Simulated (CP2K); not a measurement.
# DFTB3-DIAG-D3(0) run of C2H2NOS− (SMILES [H]/N=C\C(=O)[S-])

Aim: the energy change on altering one bond length of C2H2NOS− at DFTB3-DIAG-D3(0), from 2 runs. 

The results are computed with CP2K 2026.2.

5 further runs of the same task are left out: 3 that didn't finish, 2 set aside as unsound or not needed.

## (1) Starting point

The species is C2H2NOS− (7 atoms), meant as a singlet with charge -1. As SMILES, `[H]/N=C\C(=O)[S-]`. The shape is that of a GFN2-xTB optimisation. This is one conformer, not always the lowest.

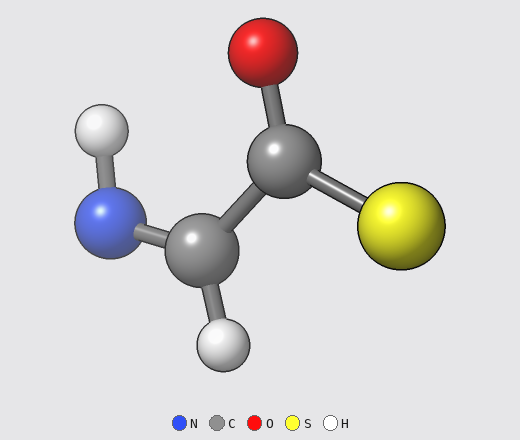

Viewed from a chosen angle; nitrogen blue, carbon grey, oxygen red, sulfur yellow, hydrogen white.

## (2) Energy and forces at DFTB3-DIAG-D3(0)

mol.inp reads:

```
&GLOBAL
  PROJECT_NAME mol
  RUN_TYPE ENERGY_FORCE
  PRINT_LEVEL MEDIUM
&END

&FORCE_EVAL
  METHOD QS
  &DFT
    CHARGE -1
    MULTIPLICITY 1
    # Quickstep
    &QS
      METHOD DFTB
      EPS_DEFAULT 1.0E-10
      &DFTB
        SELF_CONSISTENT T
        DIAGONAL_DFTB3 T
        HB_SR_GAMMA T
        DISPERSION T
        &PARAMETER
          PARAM_FILE_PATH DFTB/scc
          PARAM_FILE_NAME scc_parameter
          UFF_FORCE_FIELD uff_table
          DISPERSION_TYPE D3
          DISPERSION_PARAMETER_FILE dftd3.dat
          D3_SCALING 1.0 1.235 0.673
        &END
      &END
    &END
    &POISSON
      PERIODIC NONE
      POISSON_SOLVER ANALYTIC
    &END
    # self-consistent field
    &SCF
      SCF_GUESS ATOMIC
      EPS_SCF 1.0E-07
      MAX_SCF 40
      &OT ON
        MINIMIZER CG
        PRECONDITIONER FULL_SINGLE_INVERSE
      &END
      &OUTER_SCF
        EPS_SCF 1.0E-07
        MAX_SCF 10
      &END
    &END
    &PRINT
      &MOMENTS
        PERIODIC F
        REFERENCE COM
        MAX_MOMENT 1
      &END
      &MO_CUBES
        NLUMO 3
        NHOMO -1
        WRITE_CUBE F
      &END
      &HIRSHFELD OFF
      &END
    &END
  &END
  &SUBSYS
    # box in angstrom
    &CELL
      ABC [angstrom] 13 10.4 13.3
      PERIODIC NONE
    &END
    &COORD
      UNIT bohr
      N     -1.1011623    -0.3805153     2.7607765
      C      0.6012353    -0.1188827     1.1001797
      C      0.1051066     0.2235357    -1.6537560
      O     -2.0945346     0.3181354    -2.4195297
      S      2.7785777     0.4246026    -3.4110501
      H     -2.8553762    -0.3111245     1.9314324
      H      2.5661725    -0.1557512     1.6919474
    &END
    &TOPOLOGY
      &CENTER_COORDINATES
      &END
    &END
    &KIND N
      DFTB3_PARAM -0.1535
    &END
    &KIND C
      DFTB3_PARAM -0.1492
    &END
    &KIND O
      DFTB3_PARAM -0.1575
    &END
    &KIND S
      DFTB3_PARAM -0.11
    &END
    &KIND H
      DFTB3_PARAM -0.1857
    &END
  &END
  &PRINT
    &FORCES ON
    &END
  &END
&END
```

Command:

```sh
OMP_NUM_THREADS=1 cp2k.psmp mol.inp > mol.out
```

Standard output:

```text
CP2K| version string:                                       CP2K version 2026.2
[...]
 GLOBAL| Method name                                                        CP2K
[...]
 GLOBAL| Run type                                                   ENERGY_FORCE
[...]
 *** WARNING in qs_kind_types.F:2297 :: Information provided in the input ***
 *** file regarding BASIS for KIND <N> will be ignored!                   ***
 *** WARNING in qs_kind_types.F:2297 :: Information provided in the input ***
 *** file regarding BASIS for KIND <C> will be ignored!                   ***
 *** WARNING in qs_kind_types.F:2297 :: Information provided in the input ***
 *** file regarding BASIS for KIND <O> will be ignored!                   ***
 *** WARNING in qs_kind_types.F:2297 :: Information provided in the input ***
 *** file regarding BASIS for KIND <S> will be ignored!                   ***
 *** WARNING in qs_kind_types.F:2297 :: Information provided in the input ***
 *** file regarding BASIS for KIND <H> will be ignored!                   ***
[...]
                             - Atoms:                                          7
[...]
                             - Spherical basis functions:                     27
[...]
 Number of electrons:                                                         28
[...]
     1 OT CG       0.80E-01    0.0     0.20682845       -10.0746956215 -1.01E+01
[...]
    39 OT CG       0.16E+00    0.0     0.00000007       -12.3410908706 -3.25E-13
  *** SCF run converged in    39 steps ***
[...]
 TB_DIPOLE| Moment [Debye]         -0.91189270      -0.34788591       2.93710385
 TB_DIPOLE| Derivative [a.u.]       0.00000000       0.00000000       0.00000000
 *** WARNING in qs_scf_post_tb.F:608 :: Printing of MO cube files not ***
 *** implemented for TB methods.                                      ***
 ENERGY| Total FORCE_EVAL ( QS ) energy [hartree]            -12.341090870604390
 FORCES| Atomic forces [hartree/bohr]
 FORCES|   Atom     x               y               z               |f|
 FORCES|      1 -1.11949877E-02 -2.67332922E-03  1.80610198E-02   2.14166961E-02
 FORCES|      2  1.07467341E-04  7.51398696E-04 -3.81315026E-03   3.88796400E-03
 FORCES|      3  7.79171822E-07 -8.66992589E-04  5.89822544E-03   5.96160550E-03
 FORCES|      4 -2.33107006E-02  2.73120291E-04 -1.78020750E-03   2.33801731E-02
 FORCES|      5  2.51231029E-02  2.38689764E-03 -1.97235138E-02   3.20294329E-02
 FORCES|      6 -1.23281185E-02  3.18317171E-04 -4.02202161E-03   1.29715261E-02
 FORCES|      7  2.16024574E-02 -1.89411993E-04  5.37964795E-03   2.22630333E-02
 FORCES| Sum     2.25514052E-16 -2.27411406E-17 -5.72458747E-17
 FORCES| Total atomic force                                       2.33775185E-16
[...]
```

It took 1.3 s on 1 thread of Intel Xeon 6975P-C (Granite Rapids), shared host; peak memory 0.19 GiB.

## (3) The distorted shape

molecule.inp reads:

```
&global
  project_name molecule
  run_type ENERGY_FORCE
  print_level MEDIUM
&end global

&force_eval
  method Quickstep
  &dft
    charge -1
    ! Quickstep
    &qs
      method DFTB
      eps_default 1.0E-10
      &dftb
        self_consistent T
        diagonal_dftb3 T
        hb_sr_gamma T
        dispersion T
        &parameter
          param_file_path DFTB/scc
          param_file_name scc_parameter
          uff_force_field uff_table
          dispersion_type D3
          dispersion_parameter_file dftd3.dat
          d3_scaling 1.0 1.235 0.673
        &end parameter
      &end dftb
    &end qs
    ! no periodic images
    &poisson
      periodic NONE
      poisson_solver ANALYTIC
    &end poisson
    ! SCF settings
    &scf
      scf_guess ATOMIC
      eps_scf 1.0E-07
      max_scf 40
      &ot
        minimizer CG
        preconditioner FULL_SINGLE_INVERSE
      &end ot
      &outer_scf
        eps_scf 1.0E-07
        max_scf 10
      &end outer_scf
    &end scf
    &print
      &moments
        periodic F
        reference COM
        max_moment 1
      &end moments
      &mo_cubes
        nlumo 3
        nhomo -1
        write_cube F
      &end mo_cubes
      &hirshfeld OFF
      &end hirshfeld
    &end print
  &end dft
  &subsys
    ! vacuum box
    &cell
      abc 13.3 10.4 13.5
      periodic NONE
    &end cell
    &coord
      UNIT bohr
      N     -1.6358490    -0.4207286     3.1122296
      C      0.0665486    -0.1590960     1.4516328
      C     -0.4295801     0.1833223    -1.3023029
      O     -2.6292213     0.2779220    -2.0680766
      S      2.7785777     0.4246026    -3.4110501
      H     -3.3900628    -0.3513379     2.2828855
      H      2.0314858    -0.1959646     2.0434005
    &end coord
    &topology
      &center_coordinates
      &end center_coordinates
    &end topology
    &kind N
      dftb3_param -0.1535
    &end kind
    &kind C
      dftb3_param -0.1492
    &end kind
    &kind O
      dftb3_param -0.1575
    &end kind
    &kind S
      dftb3_param -0.11
    &end kind
    &kind H
      dftb3_param -0.1857
    &end kind
  &end subsys
  &print
    &forces ON
    &end forces
  &end print
&end force_eval
```

Command:

```sh
OMP_NUM_THREADS=1 cp2k.psmp -i molecule.inp > molecule.out 2>&1
```

Standard output:

```text
CP2K| version string:                                       CP2K version 2026.2
[...]
 GLOBAL| Method name                                                        CP2K
[...]
 GLOBAL| Run type                                                   ENERGY_FORCE
[...]
 *** WARNING in qs_kind_types.F:2297 :: Information provided in the input ***
 *** file regarding BASIS for KIND <N> will be ignored!                   ***
 *** WARNING in qs_kind_types.F:2297 :: Information provided in the input ***
 *** file regarding BASIS for KIND <C> will be ignored!                   ***
 *** WARNING in qs_kind_types.F:2297 :: Information provided in the input ***
 *** file regarding BASIS for KIND <O> will be ignored!                   ***
 *** WARNING in qs_kind_types.F:2297 :: Information provided in the input ***
 *** file regarding BASIS for KIND <S> will be ignored!                   ***
 *** WARNING in qs_kind_types.F:2297 :: Information provided in the input ***
 *** file regarding BASIS for KIND <H> will be ignored!                   ***
[...]
                             - Atoms:                                          7
[...]
                             - Spherical basis functions:                     27
[...]
 Number of electrons:                                                         28
[...]
     1 OT CG       0.80E-01    0.0     0.20442855       -10.1036465902 -1.01E+01
[...]
     5 OT CG       0.11E+00    0.0     0.00000007       -12.3206582968 -4.00E-13
  *** SCF run converged in     5 steps ***
[...]
 TB_DIPOLE| Moment [Debye]         -2.30178439      -0.43799414       3.70037743
 TB_DIPOLE| Derivative [a.u.]       0.00000000       0.00000000       0.00000000
 *** WARNING in qs_scf_post_tb.F:608 :: Printing of MO cube files not ***
 *** implemented for TB methods.                                      ***
 ENERGY| Total FORCE_EVAL ( QS ) energy [hartree]            -12.320658296820437
 FORCES| Atomic forces [hartree/bohr]
 FORCES|   Atom     x               y               z               |f|
 FORCES|      1 -1.38487797E-02 -2.18968499E-03  1.45921023E-02   2.02364243E-02
 FORCES|      2  1.31698045E-02  2.00289833E-03 -1.40324843E-02   1.93485392E-02
 FORCES|      3  2.34444901E-02  4.31261863E-03 -3.91658893E-02   4.58498602E-02
 FORCES|      4  1.98843653E-02 -3.42507091E-04  3.04241616E-03   2.01186876E-02
 FORCES|      5 -5.13197641E-02 -3.71657724E-03  3.31530843E-02   6.12099512E-02
 FORCES|      6 -1.25569815E-02  5.23217278E-05 -2.41421295E-03   1.27870617E-02
 FORCES|      7  2.12268654E-02 -1.19069371E-04  4.82498394E-03   2.17686578E-02
 FORCES| Sum     2.32452946E-16 -1.01643954E-18  2.08166817E-17
 FORCES| Total atomic force                                       2.33385388E-16
[...]
```

Wall time 1.3 s (1 thread of Intel Xeon 6975P-C (Granite Rapids), shared host); peak memory 0.19 GiB.

## (4) Summary of results

At DFTB3-DIAG-D3(0):

```
                                                         quantity         value
                                        first shape: total energy  -12.34109 Eh
                                   first shape: dispersion energy  -4.14 kJ/mol
                            first shape: largest force on an atom    1.647 eV/Å
                                    distorted shape: total energy  -12.32066 Eh
                               distorted shape: dispersion energy  -4.63 kJ/mol
                        distorted shape: largest force on an atom    3.148 eV/Å
energy change with the C3–S5 bond stretched from 1.696 to 2.036 Å      0.556 eV
```

What this shows: With the C3–S5 bond stretched from 1.696 to 2.036 Å the energy rises by 0.56 eV (53.6 kJ/mol). The first shape isn't relaxed at this level, so the change isn't measured from a minimum. The largest force (first shape) is 1.65 eV/Å: the shape isn't a stationary point for this species at this level.
